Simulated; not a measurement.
# Metal on semiconductor: SiC/WS2/Mg, part 4 of 5

Aim: where the metal's Fermi level sits in the semiconductor's gap in SiC/WS2/Mg, and what the stack passes. The semiconductor is SiC zinc blende(111), undoped, with its far face capped by hydrogen, and the metal is Mg hcp(0001), with WS2 2H layers between them (two layers in the relaxed core). After relaxation the nearest pair at the metal is Mg–S at 2.67 Å, along the normal. The common net has a side of 3.097 Å, which strains the semiconductor by +0.0 %, the layer between by -2.3 % and the metal by -2.9 %, against typed lattice constants near PBE's. The first steps treat the bulk crystals alone.

PBE+D3(BJ) DFT, plane waves, PAW files (the session's first sound run).

So far. Step 4 (Relaxing the interfaces): The largest force component on a free atom ends at 0.029 eV/Å. At one or more of this run's solves the program warned of density in the dipole ramp over its bound, where dipole, forces and levels can be off. Step 5 (T(E) from the semiconductor into the metal, atomic …): The semiconductor's channels close between -1.30 and +0.05 eV.

### 6. T(E) from the semiconductor into the metal, atomic planes in the barrier 12, gap between the electrodes 26.68 Å

Level of this step: PBE DFT, plane waves, PAW files; ballistic transmission by layer matching between semi-infinite leads.

System of this step: SiC/WS2/Mg. The cell holds 45 atoms: 10 C, 10 Si, 8 S, 4 W, 12 Mg and 1 H. Cell: a = 3.097 Å, b = 3.097 Å, c = 106.997 Å, α = 90.0°, β = 90.0°, γ = 120.0°. Regions: left electrode, 20 atoms (10 C and 10 Si); barrier, 12 atoms (8 S and 4 W); right electrode, 12 atoms (12 Mg). Vacuum lies along c.

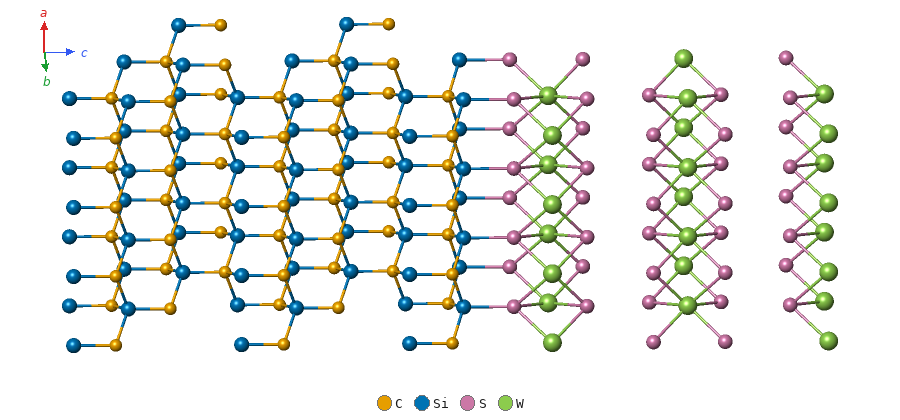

The cell of this step (carbon orange, silicon blue, sulfur pink, tungsten green, magnesium grey, hydrogen purple). Drawn is a stretch of 34 Å of the 79 Å that the atoms span along c, seen along the normal of the ac plane, with neighbouring cells across it.

A thicker layer between them.

Input file input.yaml:

```yaml
crystal:
  lattice:
    - [3.097, 0.0, 0.0]
    - [-1.5485, 2.6820806755, 0.0]
    - [0.0, 0.0, 106.9967681402]
  atoms:
    - { symbol: C, position: [0.66666667, 0.33333333, 0.1411257579] }
    - { symbol: Si, position: [0.0, 0.0, 0.146944891] }
    - { symbol: C, position: [0.0, 0.0, 0.1645597019] }
    - { symbol: Si, position: [0.33333333, 0.66666667, 0.1703788349] }
    - { symbol: C, position: [0.33333333, 0.66666667, 0.1879936458] }
    - { symbol: Si, position: [0.66666667, 0.33333333, 0.1938127789] }
    - { symbol: C, position: [0.66666667, 0.33333333, 0.2114275898] }
    - { symbol: Si, position: [0.0, 0.0, 0.2172467228] }
    - { symbol: C, position: [0.0, 0.0, 0.2348615337] }
    - { symbol: Si, position: [0.33333333, 0.66666667, 0.2406806668] }
    - { symbol: C, position: [0.33333333, 0.66666667, 0.2582954777] }
    - { symbol: Si, position: [0.66666667, 0.33333333, 0.2641146107] }
    - { symbol: C, position: [0.66666667, 0.33333333, 0.2817294216] }
    - { symbol: Si, position: [0.0, 0.0, 0.2875485547] }
    - { symbol: C, position: [0.0, 0.0, 0.3051633656] }
    - { symbol: Si, position: [0.33333333, 0.66666667, 0.3109824986] }
    - { symbol: C, position: [0.33333333, 0.66666667, 0.3285973095] }
    - { symbol: Si, position: [0.66666667, 0.33333333, 0.3344164426] }
    - { symbol: C, position: [0.66666667, 0.33333333, 0.3523035693] }
    - { symbol: Si, position: [0.0, 0.0, 0.3575495263] }
    - { symbol: S, position: [0.0, 0.0, 0.3786300714] }
    - { symbol: W, position: [0.66666667, 0.33333333, 0.3941258526] }
    - { symbol: S, position: [0.0, 0.0, 0.4091947545] }
    - { symbol: S, position: [0.66666667, 0.33333333, 0.4364197727] }
    - { symbol: W, position: [0.0, 0.0, 0.4513837032] }
    - { symbol: S, position: [0.66666667, 0.33333333, 0.4664475122] }
    - { symbol: S, position: [0.0, 0.0, 0.4942094741] }
    - { symbol: W, position: [0.66666667, 0.33333333, 0.5097052553] }
    - { symbol: S, position: [0.0, 0.0, 0.5247741572] }
    - { symbol: S, position: [0.66666667, 0.33333333, 0.5519991755] }
    - { symbol: W, position: [0.0, 0.0, 0.5669631059] }
    - { symbol: S, position: [0.66666667, 0.33333333, 0.5820269149] }
    - { symbol: Mg, position: [0.66666667, 0.33333333, 0.6069390795] }
    - { symbol: Mg, position: [0.33333333, 0.66666667, 0.6310789269] }
    - { symbol: Mg, position: [0.66666667, 0.33333333, 0.654922437] }
    - { symbol: Mg, position: [0.33333333, 0.66666667, 0.6787260469] }
    - { symbol: Mg, position: [0.66666667, 0.33333333, 0.7025296569] }
    - { symbol: Mg, position: [0.33333333, 0.66666667, 0.7263332668] }
    - { symbol: Mg, position: [0.66666667, 0.33333333, 0.7501368767] }
    - { symbol: Mg, position: [0.33333333, 0.66666667, 0.7739404867] }
    - { symbol: Mg, position: [0.66666667, 0.33333333, 0.7977440966] }
    - { symbol: Mg, position: [0.33333333, 0.66666667, 0.8215477066] }
    - { symbol: Mg, position: [0.66666667, 0.33333333, 0.8453513165] }
    - { symbol: Mg, position: [0.33333333, 0.66666667, 0.8691549264] }
    - { symbol: H, position: [0.66666667, 0.33333333, 0.1308450736] }
kpoints:
  mp_grid: { grid: [12, 12, 1] }
scf:
  occupations: { method: fermi_dirac, width: 0.1 }
  max_iter: 150
hamiltonian:
  xc: pbe
efield:
  axis: 3
  dipole_correction: true
output:
  transmission:
    kmesh: [18, 18]
    e_range: [-2.5, 2.5]
    de: 0.05
    leads: [[8, 10], [38, 40]]
  dos: { projected: true, e_range: [-6, 5], de: 0.05 }
  write_potential: true
  write_density: true
  volumetric_format: npy
```

Command:

```
dft run input.yaml --threads 4 --pin off --max-ram 12288MiB --backend cpu --events-out ev --progress --plain --runs-dir out
```

Numbers of over 12 decimals in the logs are rounded to 6 here.

The log of the run:

```text
[...]
Crystal: 45 atoms, lattice volume = 888.758 Å³
Basis set: ecut = 420 eV, 17289 PW (Γ)
Bands: 198, of which v1, the nominal top of the filled ones, is band 153 counted from 1 (152 counted from 0)
Symmetry: 6 space group operations
[...]
k-points: 19 of 144 (time reversal used)
[...]
SCF iter   1: F=—  HF=-80736.548498 eV  |F-HF|=—  |Δ(HF+E_count)|=         —  Δρ=4.24e-3  dr2=4.12e1  ethr=1.77e-3  p=-0.084 e·Å  D=-1.71e-2 V/Å  ΔV_dip=1.83 eV  dr2_dipole=2.20e1  V_vac-E_F(+/−)=3.75/1.92 eV  ⟨swp⟩=11.8  Hψ=22495  notcnv=0  defer=114
[...]
SCF iter  17: F=-80736.381580 eV  HF=-80736.381580 eV  |F-HF|=5.96e-8  |Δ(HF+E_count)|=   8.73e-9  Δρ=9.88e-7  dr2=6.46e-8  ethr=3.28e-11  p=-0.038 e·Å  D=-7.81e-3 V/Å  ΔV_dip=0.84 eV  dr2_dipole=4.14e-9  V_vac-E_F(+/−)=3.74/2.91 eV  ⟨swp⟩=19.7  Hψ=14004  notcnv=0
SCF 1 converged in 17 iterations: F = -80736.381580 eV  dr2 = 6.46e-8
[...]
transmission: 330 of 3293 steps passed
transmission: 662 of 3293 steps passed
[...]
transmission: 3293 of 3293 steps passed
[...]
SCF converged after 17 iterations
Free energy (F): -80736.381580 eV
[...]
Internal energy: -80736.093782 eV  (E = F + TS)
E sigma→0 (E₀):  -80736.237681 eV
Entropy (-TS):   -0.287799 eV (-6.396 meV/atom)
Fermi energy:    6.585524 eV
Dipole field:    D = -0.007768 V/Å  (p = -0.038152 e·Å, saw-weighted, corrected)
Work function:   Φ+ = 3.7386 eV   Φ− = 2.9075 eV
[...]
--- Band table (eV; the first three rows and the last of 19) ---
  k-point 0: bands = [... 149 lower, 5.3038, 5.4020, 5.5696, 5.7690, 6.3871, 7.3095, 7.3894, 7.3894, ... 41 higher]
  k-point 1: bands = [... 149 lower, 5.2322, 5.3526, 5.5944, 5.6323, 6.4855, 7.1737, 7.3684, 7.4086, ... 41 higher]
  k-point 2: bands = [... 149 lower, 5.0200, 5.1049, 5.2303, 5.8587, 6.7419, 6.7495, 7.3544, 7.3643, ... 41 higher]
  k-point 18: bands = [... 149 lower, 6.4803, 6.5346, 6.5513, 6.7202, 6.7358, 6.7774, 6.7883, 6.9021, ... 41 higher]
--- Transmission ---
  basis      : 73 plane waves across, 89 finite elements along
  points     : 37, standing for a mesh of 18 x 18
[...]
channels       : 0.000000e0 a spin
[...]
slowest decay  : 0.0379 /Å at (0.5000, 0.0000)
[...]
channels       : 7.438272e-1 a spin
[...]
slowest decay  : 0.0137 /Å at (0.3333, 0.2778)
  junction   : crystal 0 to crystal 1, 26.38 to 75.74 Å
    transmission   : 0.000000e0 a spin
[...]
```

Elapsed: 2.8 min, on 4 threads of Intel Xeon 6975P-C (Granite Rapids), shared host; peak memory 5.8 GiB.

Numbers from this step:

```yaml
free_energy: -80736.3816 eV
fermi_energy: 6.586 eV
potential_step_in_the_lower_lead: 41.9 meV
work_function_upper_face: 3.739 eV
work_function_lower_face: 2.907 eV
dipole_moment: -0.03815 e·Å
dipole_field: -0.007768 V/Å
```

One spin. Table of transmission, zone mean by energy, zero at the Fermi level:

```csv
energy (eV),"transmission, zone mean"
-2.5000,0.0623
-2.3000,0.0472
-2.2500,0.0445
-2.0000,8.0e-4
-1.7500,4.1e-4
-1.5000,2.7e-6
-1.2500,0
-1.0000,0
-0.7500,0
-0.5000,0
-0.2500,0
0.0000,0
0.2500,6.5e-10
0.5000,1.0e-8
0.7500,9.0e-8
1.0000,1.4e-5
1.2500,0.00706
1.4500,0.0446
1.5000,0.0254
1.6500,0.121
1.7500,0.0753
2.0000,0.0535
2.1000,0.0654
2.2500,0.0698
2.4500,0.125
2.5000,0.0846
```

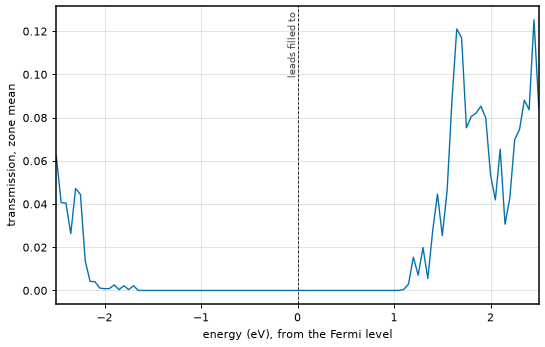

Transmission, zone mean, plotted against energy.

One spin. Table of open channels, zone mean by energy, zero at the Fermi level:

| energy (eV) | lower lead | upper lead |
| --- | --- | --- |
| -2.500 | 1.28 | 0.836 |
| -2.000 | 0.620 | 0.948 |
| -1.500 | 0.157 | 1 |
| -1.000 | 0 | 0.929 |
| -0.500 | 0 | 0.781 |
| 0.000 | 0 | 0.744 |
| 0.500 | 0.120 | 0.954 |
| 1.000 | 0.213 | 1.25 |
| 1.500 | 0.343 | 1.29 |
| 2.000 | 0.528 | 1.23 |
| 2.500 | 0.75 | 1.47 |

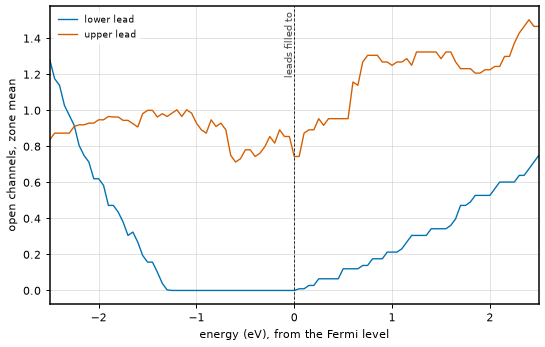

Open channels, zone mean, plotted against energy.

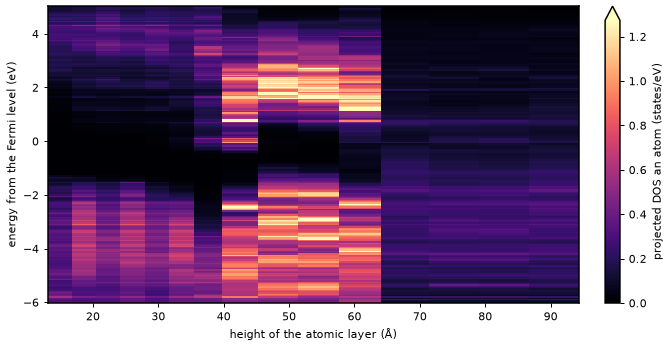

Projected DOS an atom over height of the atomic layer and energy from the Fermi level. Layers: H C Si C Si C Si C Si C Si C Si C Si C Si C Si C Si S W S S W S S W S S W S Mg Mg Mg Mg Mg Mg Mg Mg Mg Mg Mg Mg; projections on atoms miss part of the total, and the computed bands can run out at the top of the range; a column is the mean of 3 neighbouring layers, the last of those left over.

The semiconductor's channels close between -1.30 and +0.05 eV. In the worse lead the potential repeats within 42 meV, which the program flags as too much for a lead, so a field runs through the lead, as a polar stacking gives, or the lead is short.

### 7. T(E) from the semiconductor into the metal, atomic planes in the barrier 18, gap between the electrodes 39.05 Å

System of this step: SiC/WS2/Mg. The cell holds 51 atoms: 10 C, 10 Si, 12 S, 6 W, 12 Mg and 1 H. Its edges and angles: a = 3.097 Å, b = 3.097 Å, c = 119.363 Å, α = 90.0°, β = 90.0°, γ = 120.0°. Regions: left electrode, 20 atoms (10 C and 10 Si); barrier, 18 atoms (12 S and 6 W); right electrode, 12 atoms (12 Mg). Vacuum lies along c.

A thicker layer between them.

Input file input.yaml:

```yaml
crystal:
  lattice:
    - [3.097, 0.0, 0.0]
    - [-1.5485, 2.6820806755, 0.0]
    - [0.0, 0.0, 119.3633906947]
  atoms:
    - { symbol: C, position: [0.66666667, 0.33333333, 0.1265044492] }
    - { symbol: Si, position: [0.0, 0.0, 0.1317206921] }
    - { symbol: C, position: [0.0, 0.0, 0.1475105237] }
    - { symbol: Si, position: [0.33333333, 0.66666667, 0.1527267665] }
    - { symbol: C, position: [0.33333333, 0.66666667, 0.1685165981] }
    - { symbol: Si, position: [0.66666667, 0.33333333, 0.1737328409] }
    - { symbol: C, position: [0.66666667, 0.33333333, 0.1895226725] }
    - { symbol: Si, position: [0.0, 0.0, 0.1947389153] }
    - { symbol: C, position: [0.0, 0.0, 0.2105287469] }
    - { symbol: Si, position: [0.33333333, 0.66666667, 0.2157449897] }
    - { symbol: C, position: [0.33333333, 0.66666667, 0.2315348213] }
    - { symbol: Si, position: [0.66666667, 0.33333333, 0.2367510641] }
    - { symbol: C, position: [0.66666667, 0.33333333, 0.2525408957] }
    - { symbol: Si, position: [0.0, 0.0, 0.2577571385] }
    - { symbol: C, position: [0.0, 0.0, 0.2735469701] }
    - { symbol: Si, position: [0.33333333, 0.66666667, 0.278763213] }
    - { symbol: C, position: [0.33333333, 0.66666667, 0.2945530446] }
    - { symbol: Si, position: [0.66666667, 0.33333333, 0.2997692874] }
    - { symbol: C, position: [0.66666667, 0.33333333, 0.3158032216] }
    - { symbol: Si, position: [0.0, 0.0, 0.3205056721] }
    - { symbol: S, position: [0.0, 0.0, 0.3394021712] }
    - { symbol: W, position: [0.66666667, 0.33333333, 0.3532925148] }
    - { symbol: S, position: [0.0, 0.0, 0.3668002058] }
    - { symbol: S, position: [0.66666667, 0.33333333, 0.3912045809] }
    - { symbol: W, position: [0.0, 0.0, 0.4046181761] }
    - { symbol: S, position: [0.66666667, 0.33333333, 0.4181213019] }
    - { symbol: S, position: [0.0, 0.0, 0.4430069907] }
    - { symbol: W, position: [0.66666667, 0.33333333, 0.4568973343] }
    - { symbol: S, position: [0.0, 0.0, 0.4704050253] }
    - { symbol: S, position: [0.66666667, 0.33333333, 0.4948094005] }
    - { symbol: W, position: [0.0, 0.0, 0.5082229956] }
    - { symbol: S, position: [0.66666667, 0.33333333, 0.5217261214] }
    - { symbol: S, position: [0.0, 0.0, 0.5466118103] }
    - { symbol: W, position: [0.66666667, 0.33333333, 0.5605021539] }
    - { symbol: S, position: [0.0, 0.0, 0.5740098449] }
    - { symbol: S, position: [0.66666667, 0.33333333, 0.59841422] }
    - { symbol: W, position: [0.0, 0.0, 0.6118278152] }
    - { symbol: S, position: [0.66666667, 0.33333333, 0.625330941] }
    - { symbol: Mg, position: [0.66666667, 0.33333333, 0.6476620852] }
    - { symbol: Mg, position: [0.33333333, 0.66666667, 0.6693009281] }
    - { symbol: Mg, position: [0.66666667, 0.33333333, 0.6906741357] }
    - { symbol: Mg, position: [0.33333333, 0.66666667, 0.7120115769] }
    - { symbol: Mg, position: [0.66666667, 0.33333333, 0.7333490181] }
    - { symbol: Mg, position: [0.33333333, 0.66666667, 0.7546864593] }
    - { symbol: Mg, position: [0.66666667, 0.33333333, 0.7760239005] }
    - { symbol: Mg, position: [0.33333333, 0.66666667, 0.7973613418] }
    - { symbol: Mg, position: [0.66666667, 0.33333333, 0.818698783] }
    - { symbol: Mg, position: [0.33333333, 0.66666667, 0.8400362242] }
    - { symbol: Mg, position: [0.66666667, 0.33333333, 0.8613736654] }
    - { symbol: Mg, position: [0.33333333, 0.66666667, 0.8827111067] }
    - { symbol: H, position: [0.66666667, 0.33333333, 0.1172888933] }
kpoints:
  mp_grid: { grid: [12, 12, 1] }
scf:
  occupations: { method: fermi_dirac, width: 0.1 }
  max_iter: 150
hamiltonian:
  xc: pbe
efield:
  axis: 3
  dipole_correction: true
output:
  transmission:
    kmesh: [18, 18]
    e_range: [-2.5, 2.5]
    de: 0.05
    leads: [[8, 10], [44, 46]]
  dos: { projected: true, e_range: [-6, 5], de: 0.05 }
  write_potential: true
  write_density: true
  volumetric_format: npy
```

The log of the run:

```text
[...]
Crystal: 51 atoms, lattice volume = 991.481 Å³
Basis set: ecut = 420 eV, 19263 PW (Γ)
Bands: 230, of which v1, the nominal top of the filled ones, is band 179 counted from 1 (178 counted from 0)
Symmetry: 6 space group operations
[...]
k-points: 19 of 144 (time reversal used)
[...]
points     : 37, standing for a mesh of 18 x 18
[...]
channels       : 0.000000e0 a spin
[...]
slowest decay  : 0.0376 /Å at (0.5000, 0.0000)
[...]
channels       : 7.438272e-1 a spin
[...]
slowest decay  : 0.0136 /Å at (0.3333, 0.2778)
  junction   : crystal 0 to crystal 1, 26.38 to 88.11 Å
    transmission   : 0.000000e0 a spin
[...]
[key lines of the parts left out:]
SCF converged after 22 iterations
Free energy (F): -105118.932062 eV
Fermi energy:    7.220450 eV
Dipole field:    D = -0.006948 V/Å  (p = -0.038071 e·Å, saw-weighted, corrected)
Work function:   Φ+ = 3.7371 eV   Φ− = 2.9078 eV
```

The job ended after 4.2 min (4 threads; peak memory 7.2 GiB).

One spin. Table of transmission, zone mean by energy, zero at the Fermi level:

```
energy (eV)  transmission, zone mean
    -2.5000                   0.0261
    -2.2500                   0.0123
    -2.0000                   5.1e-4
    -1.7500                   8.2e-4
    -1.5000                   3.6e-8
    -1.2500                        0
    -1.0000                        0
    -0.7500                        0
    -0.5000                        0
    -0.2500                        0
     0.0000                        0
     0.2500                  2.1e-14
     0.5000                  6.4e-13
     0.7500                  1.5e-11
     1.0000                   4.2e-7
     1.2500                   0.0398
     1.5000                   0.0212
     1.6000                    0.108
     1.7000                    0.115
     1.7500                    0.112
     1.9000                   0.0636
     2.0000                   0.0565
     2.1500                   0.0748
     2.2500                   0.0188
     2.4500                    0.105
     2.5000                   0.0941
```

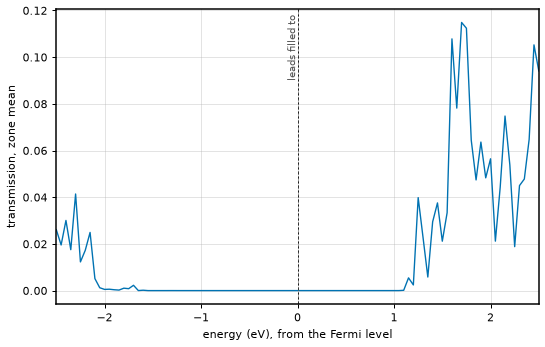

Transmission, zone mean, plotted against energy.

The semiconductor's channels close between -1.30 and +0.05 eV. In the worse lead the potential repeats within 42 meV, which the program flags as too much for a lead, so a field runs through the lead, as a polar stacking gives, or the lead is short.

### 8. Comparing the runs

Times are for 4 threads of Intel Xeon 6975P-C (Granite Rapids), shared host. The series side by side:

| no. | gap between the electrodes (Å) | potential step in the lower lead (meV) | time | memory (GiB) |
| --- | --- | --- | --- | --- |
| 1 | 14.32 | 41.8 | 2 min | 4.4 |
| 2 | 26.68 | 41.9 | 2.8 min | 5.8 |
| 3 | 39.05 | 41.9 | 4.2 min | 7.2 |

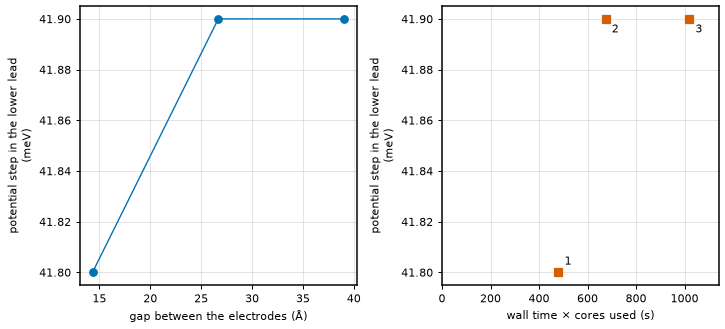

The series as plots; the last panel sets the first result against cost, with the runs numbered as in the table.

The runs together. Table of transmission, zone mean by energy, zero at the Fermi level:

```
energy (eV)    14.32    26.68    39.05
    -2.5000    0.111   0.0623   0.0261
    -2.2500  0.00879   0.0445   0.0123
    -2.0000  0.00143   8.0e-4   5.1e-4
    -1.7500   4.9e-4   4.1e-4   8.2e-4
    -1.5000   9.3e-8   2.7e-6   3.6e-8
    -1.2500        0        0        0
    -1.0000        0        0        0
    -0.7500        0        0        0
    -0.5000        0        0        0
    -0.2500        0        0        0
     0.0000        0        0        0
     0.2500   1.8e-5  6.5e-10  2.1e-14
     0.5000   1.5e-4   1.0e-8  6.4e-13
     0.7500   5.5e-4   9.0e-8  1.5e-11
     1.0000  0.00164   1.4e-5   4.2e-7
     1.2500   0.0183  0.00706   0.0398
     1.5000   0.0821   0.0254   0.0212
     1.6000    0.101   0.0880    0.108
     1.6500    0.157    0.121   0.0782
     1.7000    0.162    0.117    0.115
     1.7500    0.156   0.0753    0.112
     2.0000   0.0824   0.0535   0.0565
     2.2000    0.176   0.0429   0.0538
     2.2500    0.125   0.0698   0.0188
     2.3000    0.171   0.0745   0.0450
     2.4500    0.212    0.125    0.105
     2.5000    0.213   0.0846   0.0941
```

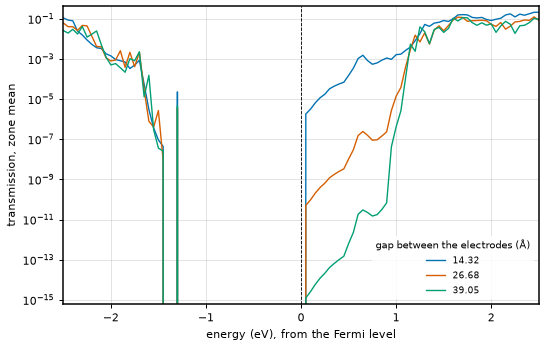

Transmission, zone mean against energy.

(Part 4 of 5 ends here.)

[Logs are printed without paths, hosts, clocks, repeated set-up lines and the standing remarks that a program may print on its own settings, such as how far it seeks lower states.]

[Hosts, paths, dates, database ids (printed as entryN), source tags and the programs' standing remarks are cut or masked in the printed files.]
